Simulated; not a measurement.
Geometry relaxation of GdRe3 (part 1 of 2)

The run: geometry relaxation of GdRe3 (P4/mmm, 8 atoms in the cell). Method and program: DFT PBE+U, scalar-relativistic, plane waves, PAW, Ueff = 6 eV on Gd f, spin-polarised.

The structure was built on a prototype by a generator; it need not be a known phase. It belongs to a series of runs on one base structure; here: volume 16.709 Å³/atom. Figures and captions count atoms from 1; the log counts them from 0 in places.

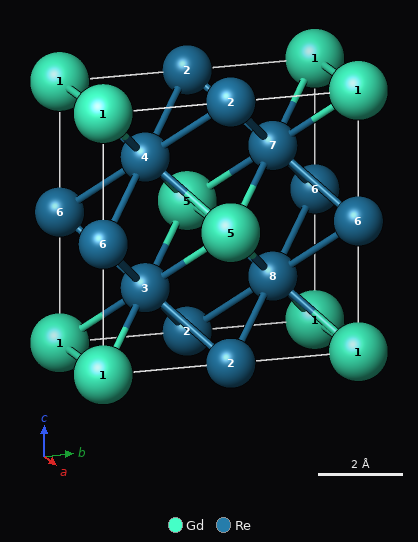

Fig. 1: The structure as given in the input (ball-and-stick view of the reduced cell, seen slightly off an axis; atoms are numbered from 1 in the order of the input). An atom can appear more than once, as a periodic image.

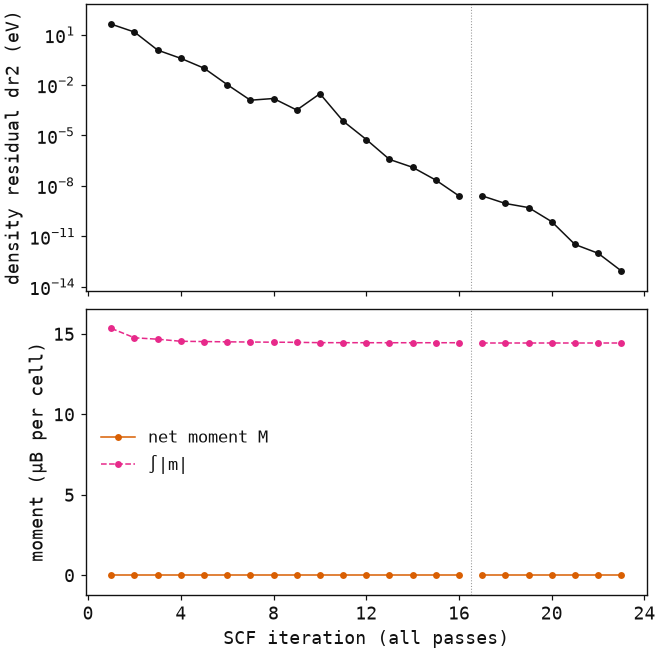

Fig. 2: Convergence of the self-consistent field: density residual dr2 and magnetic moment against the SCF iteration. The dotted lines part the SCF passes of the relaxation: geometry steps, rejected trials and re-solves on a re-selected basis. The passes take 16 and 7 iterations. The net moment stays at 0.0 μB per cell.

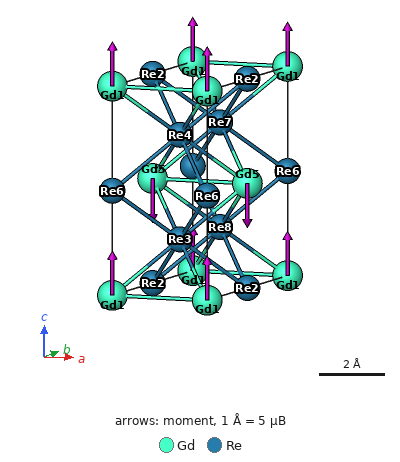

Fig. 3: Magnetic moments of the sites as pink arrows (ball-and-stick view of the reduced cell, seen slightly off an axis; atoms are numbered from 1 in the order of the input); small moments hardly show. The run is collinear, so the axis drawn is arbitrary. Site moments: Gd1 (7.00 μB); Gd5 (−7.00 μB). They are counted near the atoms and needn't add up to the moment of the cell.

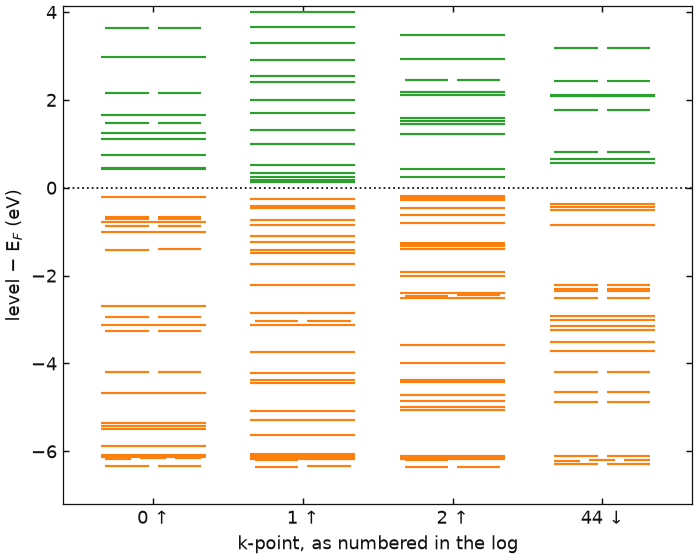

Fig. 4: Kohn–Sham levels near the Fermi level (dotted) at the few k-points that the log prints; levels within 0.02 eV of each other stand side by side. The system is metallic on the full mesh.

The input that produced these results follows, with the program's output.

Input:
```yaml
crystal:
  lattice:
    - [3.1619210676, 0.0, 0.0]
    - [0.0, 4.5975616866, 4.5975616865]
    - [0.0, 1.0e-10, 9.1951233731]
  atoms:
    - { symbol: Gd, position: [0.0, 0.0, 0.0], spin: 7.72 }
    - { symbol: Re, position: [0.0, 0.5, 0.0] }
    - { symbol: Re, position: [0.5, 0.5, 0.75] }
    - { symbol: Re, position: [0.5, 0.0, 0.25] }
    - { symbol: Gd, position: [0.0, 0.0, 0.5], spin: -7.72 }
    - { symbol: Re, position: [0.0, 0.5, 0.5] }
    - { symbol: Re, position: [0.5, 0.5, 0.25] }
    - { symbol: Re, position: [0.5, 0.0, 0.75] }
basis:
  ecutwfc: 420
  ecutrho_ratio: 4
kpoints:
  mp_grid: { grid: [8, 8, 4] }
hamiltonian:
  xc: pbe
  hubbard:
    sites:
      - { species: Gd, l: f, u_eff: 6.0, starting_ns: start.occupation_matrices }
    ns_hold: { iters: 6 }
scf:
  occupations: { method: gaussian, width: 0.05 }
  lower_state_search: "off"
output:
  forces: true
  stress: true
  eigenvalues: true
  populations: true
magnetization:
  spin_polarized: true
relax:
  f_tol: 0.04
  max_steps: 40
  cell: { stress_tol: 0.4, fix: [volume] }
```

Launched with:
```bash
dft run input.yaml --threads 2 --pin off --max-ram 2662MiB --backend cpu --events-out ev --progress --plain --runs-dir out
```

What the program printed:
```
Gd: projections on atomic orbitals take those of the free atom [Kr 4d10] 4f7 5s2 5p6 5d1 6s2, of charge +0.00 (hamiltonian.pseudopotentials.projection_atoms); the dataset's partial waves leave at most 2.5e-4 of an orbital's norm unspanned inside its sphere
Re: projections on atomic orbitals take those of the free atom [Kr 4d10 4f14] 5s2 5p6 5d5 6s2, of charge +0.00 (hamiltonian.pseudopotentials.projection_atoms); the dataset's partial waves leave at most 7.1e-5 of an orbital's norm unspanned inside its sphere
hamiltonian.hubbard.sites[].starting_ns: atoms 0, 4 take their starting occupation matrices from start.occupation_matrices, whose run converged (SHA-256 )
Engine: dft, aarch64-unknown-linux-gnu
Pseudopotentials: kind: paw
Pseudopotential: Gd, paw, valence charge 18, recommended cutoff 420 eV (normal), Gd.paw
Pseudopotential: Re, paw, valence charge 15, recommended cutoff 420 eV (normal), Re.paw
Functional definition: PBE
  parameter kappa = 0.804
  parameter beta = 0.06672455060314922
  exchange = pbe_x(kappa = kappa, mu = beta*pi^2/3)
  correlation = pbe_c(beta = beta)
Crystal: 8 atoms, lattice volume = 133.671 Å³
Basis set: ecut = 420 eV, 2615 PW (Γ), exchange–correlation on 48×90×128 points (8 copies of the dense FFT grid, shifted against one another)
Bands: 85, of which v1, the nominal top of the filled ones, is band 63 counted from 1 (62 counted from 0)
Symmetry: 16 space group operations
Space group: P4/mmm (ITA 123), of the structure as read, at distance tolerance 5.1e-5 Å
Magnetic group: BNS 123.349 (UNI 1009), of the structure as read, at distance tolerance 5.1e-5 Å
k-points: 45 of 256
Non-local potential: Gd, projectors of the file, l = 0: 3, l = 1: 2, l = 2: 2, l = 3: 3
Non-local potential: Re, projectors of the file, l = 0: 3, l = 1: 2, l = 2: 2, l = 3: 1
PAW form: soft (Blöchl's): semilocal exchange-correlation on the pseudo side does not see the compensation charge
PAW one-centre angular grid: Gd, 590 points (default); XC on 64 Gauss nodes
PAW one-centre angular grid: Re, 590 points (default); XC on 64 Gauss nodes
Initial density: superposition of atomic densities (chi_scale 0.1, normalization cell, long waves kept (reshape's long-wave potential 0.00 eV rms))
Starting moments: Σ|m| = 15.44 μB on 2 of 8 sites
Starting magnetic order: antiferromagnet; a translation exchanges its spin sublattices: spin-degenerate at every k-point
Initial wavefunctions: pseudopotential atomic-orbital guess
Functional: x = pbe(κ = 0.804, μ = 0.2195149727645171), c = pbe(β = 0.06672455060314922)
SCF iter   1: F=—  HF=-83870.179428 eV  |F-HF|=—  |Δ(HF+E_count)|=         —  Δρ=1.78e-1 (↑1.78e-1 ↓1.78e-1)  dr2=4.21e1  dr2_m=3.45e1  M=0.000 μB ∫|m|=15.333 μB  β_m=1.00  ethr=3.10e-3  ⟨swp⟩=5.3  Hψ=11889  notcnv=0  defer=124
preconditioner: auto → Kerker (q_TF=auto, 2.702 Å⁻¹)  [metal: Δε(μ)=0.005 eV  Ē_g=9.315 eV  σ=0.050 eV  W_gap=0.06  n_scr=38 (ndim 8)  ℏωp=27.6 eV  f_vac=0.000  D(μ)=5.02/eV (n_scr^D=38)]
spin=Collinear: Kerker preconditioning applied to the charge; magnetization (m = ρ↑ − ρ↓) channel mixes plain (no charge-response kernel on spin).
SCF iter   2: F=—  HF=-83859.837626 eV  |F-HF|=—  |Δ(HF+E_count)|=    1.03e1  Δρ=3.95e-2 (↑3.95e-2 ↓3.95e-2)  dr2=1.43e1  dr2_m=2.01e-1  M=0.000 μB ∫|m|=14.749 μB  β_m=0.30  ethr=3.10e-3  ⟨swp⟩=2.4  Hψ=7304  notcnv=0  defer=710
SCF iter   3: F=—  HF=-83863.474571 eV  |F-HF|=—  |Δ(HF+E_count)|=    3.64e0  Δρ=1.74e-2 (↑1.74e-2 ↓1.74e-2)  dr2=1.20e0  dr2_m=1.64e-1  M=0.000 μB ∫|m|=14.661 μB  β_m=1.00  ethr=3.10e-3  ⟨swp⟩=3.3  Hψ=5636  notcnv=0  defer=709
SCF iter   4: F=—  HF=-83865.476324 eV  |F-HF|=—  |Δ(HF+E_count)|=    2.00e0  Δρ=6.07e-3 (↑6.07e-3 ↓6.07e-3)  dr2=3.88e-1  dr2_m=4.52e-4  M=0.000 μB ∫|m|=14.533 μB  β_m=0.30  ethr=9.55e-4  ⟨swp⟩=2.9  Hψ=5924  notcnv=0  defer=668
SCF iter   5: F=—  HF=-83866.943017 eV  |F-HF|=—  |Δ(HF+E_count)|=    1.47e0  Δρ=4.09e-3 (↑4.09e-3 ↓4.09e-3)  dr2=1.01e-1  dr2_m=4.20e-4  M=0.000 μB ∫|m|=14.515 μB  β_m=0.30  ethr=3.08e-4  ⟨swp⟩=2.5  Hψ=6136  notcnv=0  defer=668
SCF iter   6: F=—  HF=-83867.629345 eV  |F-HF|=—  |Δ(HF+E_count)|=   6.86e-1  Δρ=1.54e-3 (↑1.54e-3 ↓1.54e-3)  dr2=1.06e-2  dr2_m=1.27e-3  M=0.000 μB ∫|m|=14.498 μB  β_m=0.30  ethr=8.01e-5  ⟨swp⟩=2.0  Hψ=6320  notcnv=0  defer=668
SCF iter   7: F=—  HF=-83867.973564 eV  |F-HF|=—  |Δ(HF+E_count)|=   3.44e-1  Δρ=1.17e-3 (↑1.17e-3 ↓1.17e-3)  dr2=1.25e-3  dr2_m=1.07e-3  M=0.000 μB ∫|m|=14.486 μB  β_m=0.30  ethr=8.43e-6  ⟨swp⟩=2.2  Hψ=6629  notcnv=0  defer=664
Mixer restart at iter 7: flushing history
SCF iter   8: F=—  HF=-83868.147971 eV  |F-HF|=—  |Δ(HF+E_count)|=         —  Δρ=9.85e-4 (↑9.85e-4 ↓9.85e-4)  dr2=1.58e-3  dr2_m=8.32e-4  M=0.000 μB ∫|m|=14.475 μB  β_m=0.30  ethr=9.90e-7  ⟨swp⟩=2.5  Hψ=6256  notcnv=0  defer=664
Mixer restart at iter 8: flushing history
spin-set hold released at iteration 8 (site moments contracting): the magnetisation degrees of freedom join the quasi-Newton model from the next iteration; the mixer history was flushed
SCF iter   9: F=—  HF=-83868.233783 eV  |F-HF|=—  |Δ(HF+E_count)|=   8.58e-2  Δρ=8.47e-4 (↑8.47e-4 ↓8.47e-4)  dr2=3.25e-4  dr2_m=7.53e-4  M=0.000 μB ∫|m|=14.467 μB  β_m=0.64  ethr=9.90e-7  ⟨swp⟩=2.1  Hψ=5816  notcnv=0  defer=664
SCF iter  10: F=—  HF=-83868.320277 eV  |F-HF|=—  |Δ(HF+E_count)|=   8.65e-2  Δρ=5.89e-4 (↑5.89e-4 ↓5.89e-4)  dr2=3.05e-3  dr2_m=1.14e-4  M=0.000 μB ∫|m|=14.446 μB  β_m=0.58  ethr=2.58e-7  ⟨swp⟩=3.0  Hψ=8109  notcnv=0  defer=664
SCF iter  11: F=—  HF=-83868.320036 eV  |F-HF|=—  |Δ(HF+E_count)|=   2.41e-4  Δρ=2.35e-4 (↑2.35e-4 ↓2.35e-4)  dr2=7.14e-5  dr2_m=5.96e-5  M=0.000 μB ∫|m|=14.445 μB  β_m=0.78  ethr=2.58e-7  ⟨swp⟩=2.1  Hψ=5622  notcnv=0  defer=664
SCF iter  12: F=—  HF=-83868.320032 eV  |F-HF|=—  |Δ(HF+E_count)|=   3.69e-6  Δρ=7.04e-5 (↑7.04e-5 ↓7.04e-5)  dr2=5.72e-6  dr2_m=4.93e-6  M=0.000 μB ∫|m|=14.443 μB  β_m=0.89  ethr=5.67e-8  ⟨swp⟩=2.0  Hψ=5899  notcnv=0  defer=664
SCF iter  13: F=—  HF=-83868.320034 eV  |F-HF|=—  |Δ(HF+E_count)|=   1.99e-6  Δρ=1.06e-5 (↑1.06e-5 ↓1.06e-5)  dr2=3.73e-7  dr2_m=7.41e-8  M=0.000 μB ∫|m|=14.442 μB  β_m=0.92  ethr=4.54e-9  ⟨swp⟩=2.0  Hψ=5334  notcnv=0  defer=664
SCF iter  14: F=—  HF=-83868.320034 eV  |F-HF|=—  |Δ(HF+E_count)|=   7.40e-8  Δρ=5.08e-6 (↑5.08e-6 ↓5.08e-6)  dr2=1.26e-7  dr2_m=1.13e-8  M=0.000 μB ∫|m|=14.442 μB  β_m=0.78  ethr=7.94e-11  ⟨swp⟩=12.6  Hψ=21157  notcnv=0
iter 15 did not close the SCF: its close was put off until two iterations running show no level that it waits for move by more than its bar (scf_convergence_deferred on its scf_iter line)
SCF iter  15: F=-83868.320034 eV  HF=-83868.320034 eV  |F-HF|=1.94e-8  |Δ(HF+E_count)|=   9.32e-8  Δρ=1.63e-6 (↑1.63e-6 ↓1.63e-6)  dr2=2.18e-8  dr2_m=8.73e-10  M=0.000 μB ∫|m|=14.442 μB  β_m=0.89  ethr=7.94e-11  ⟨swp⟩=5.6  Hψ=13270  notcnv=0
SCF iter  16: F=-83868.320034 eV  HF=-83868.320034 eV  |F-HF|=1.88e-9  |Δ(HF+E_count)|=   5.25e-9  Δρ=4.69e-7 (↑4.69e-7 ↓4.69e-7)  dr2=2.49e-9  dr2_m=3.29e-11  M=0.000 μB ∫|m|=14.442 μB  ethr=1.73e-11  ⟨swp⟩=2.3  Hψ=9691  notcnv=0
SCF 1 converged in 16 iterations: F = -83868.320034 eV  dr2 = 2.49e-9
  greatest PAW one-centre occupation: 1.000 electrons in one spin orbital (limit 2), on the Re atom at site 5 (counted from 0), in its partial waves of l = 0
relax step   1: F+E_penalty+E_count = -83868.32003412 eV  Δ(F+E_penalty+E_count) = +0.000e0 eV  max|allowed force component| = 8.078e-28 eV/Å  Δτ_max = 0.0000 Å  P = +8.224 GPa  Ω = 133.671 Å³  fix = [volume]  reactions: volume +8.224 GPa  (16 SCF iters, dr2 threshold 1.00e-7 eV, accepted)
Initial density: handed on by an earlier stage of this run
Starting moments: Σ|m| = 15.44 μB on 2 of 8 sites; this step starts from the density that it was given
Initial wavefunctions: pseudopotential atomic-orbital guess (no wavefunctions were taken with the density)
iter 1 solved again at ethr=2.15e-8 eV; its pass at ethr=3.10e-3 eV (dr2=2.71e-5 eV) is discarded
SCF iter   1: F=—  HF=-83868.320034 eV  |F-HF|=—  |Δ(HF+E_count)|=         —  Δρ=5.16e-7 (↑5.16e-7 ↓5.16e-7)  dr2=2.51e-9  dr2_m=3.50e-11  M=0.000 μB ∫|m|=14.442 μB  β_m=0.30  ethr=2.15e-8  ⟨swp⟩=4.2  Hψ=26109  notcnv=0
preconditioner: auto → Kerker (q_TF=auto, 2.702 Å⁻¹)  [metal: Δε(μ)=0.029 eV  Ē_g=9.416 eV  σ=0.050 eV  W_gap=0.31  n_scr=38 (ndim 8)  ℏωp=27.6 eV  f_vac=0.000  D(μ)=3.70/eV (n_scr^D=30)]
spin=Collinear: Kerker preconditioning applied to the charge; magnetization (m = ρ↑ − ρ↓) channel mixes plain (no charge-response kernel on spin).
SCF iter   2: F=—  HF=-83868.320034 eV  |F-HF|=—  |Δ(HF+E_count)|=   5.35e-8  Δρ=3.27e-7 (↑3.27e-7 ↓3.27e-7)  dr2=8.86e-10  dr2_m=1.93e-11  M=0.000 μB ∫|m|=14.442 μB  β_m=0.38  ethr=1.99e-12  ⟨swp⟩=3.9  Hψ=10753  notcnv=0
SCF iter   3: F=—  HF=-83868.320034 eV  |F-HF|=—  |Δ(HF+E_count)|=  7.28e-11  Δρ=2.50e-7 (↑2.50e-7 ↓2.50e-7)  dr2=5.05e-10  dr2_m=1.12e-11  M=0.000 μB ∫|m|=14.442 μB  β_m=0.69  ethr=1.00e-12  ⟨swp⟩=1.0  Hψ=3831  notcnv=0
SCF iter   4: F=—  HF=-83868.320034 eV  |F-HF|=—  |Δ(HF+E_count)|=  1.02e-10  Δρ=7.69e-8 (↑7.69e-8 ↓7.69e-8)  dr2=7.30e-11  dr2_m=1.01e-12  M=0.000 μB ∫|m|=14.442 μB  β_m=0.61  ethr=1.00e-12  ⟨swp⟩=2.3  Hψ=5134  notcnv=0
SCF iter   5: F=—  HF=-83868.320034 eV  |F-HF|=—  |Δ(HF+E_count)|=    0.00e0  Δρ=2.73e-8 (↑2.73e-8 ↓2.73e-8)  dr2=3.22e-12  dr2_m=8.83e-14  M=0.000 μB ∫|m|=14.442 μB  β_m=0.80  ethr=1.00e-12  ⟨swp⟩=1.0  Hψ=3826  notcnv=0
SCF iter   6: F=—  HF=-83868.320034 eV  |F-HF|=—  |Δ(HF+E_count)|=    0.00e0  Δρ=1.00e-8 (↑1.00e-8 ↓1.00e-8)  dr2=9.61e-13  dr2_m=2.82e-15  M=0.000 μB ∫|m|=14.442 μB  β_m=0.83  ethr=1.00e-12  ⟨swp⟩=1.1  Hψ=3828  notcnv=0
SCF iter   7: F=-83868.320034 eV  HF=-83868.320034 eV  |F-HF|=0.00e0  |Δ(HF+E_count)|=    0.00e0  Δρ=3.87e-9 (↑3.87e-9 ↓3.87e-9)  dr2=8.56e-14  dr2_m=4.21e-16  M=0.000 μB ∫|m|=14.442 μB  ethr=1.00e-12  ⟨swp⟩=2.2  Hψ=8537  notcnv=0
SCF 2 converged in 7 iterations: F = -83868.320034 eV  dr2 = 8.56e-14
```

Time and hardware: the PBE+U fixed-volume relaxation behind this (8 atoms in its input) took 71 s (wall time) on 2 threads of Arm Neoverse V1, with a peak memory of 1.2 GiB. The host was shared with other jobs. The program was a development build.
